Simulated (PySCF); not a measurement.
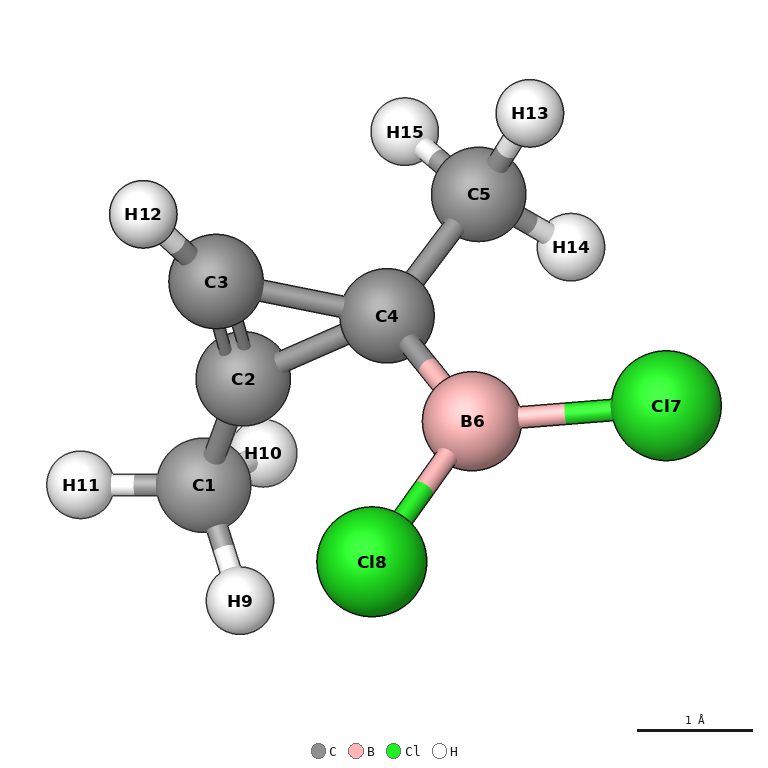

Atoms carry their numbers in the input. Computed geometry: GFN2-xTB optimisation. No frequency run is at hand to confirm it as a minimum.

Estimate the angles C1–C2–C4, C2–C1–H9, C2–C1–H11, C2–C3–C4, C2–C3–H12, C2–C4–C3, C3–C4–C5, C3–C4–B6, C4–C5–H13, C4–B6–Cl7, C4–B6–Cl8, Cl7–B6–Cl8.

```csv
angle,degrees
C1–C2–C4,139.2
C2–C1–H9,109.5
C2–C1–H11,110.5
C2–C3–C4,65.4
C2–C3–H12,153.7
C2–C4–C3,49.5
C3–C4–C5,116.6
C3–C4–B6,118.9
C4–C5–H13,110.5
C4–B6–Cl7,121.9
C4–B6–Cl8,120.0
Cl7–B6–Cl8,118.1
```

The TDDFT CAM-B3LYP/def2-SVPD run behind this (15 atoms in its input) needed 2.2 min on one thread of Intel Xeon at 2.5 GHz, with a peak memory of 1.1 GiB. The host was shared with other jobs.
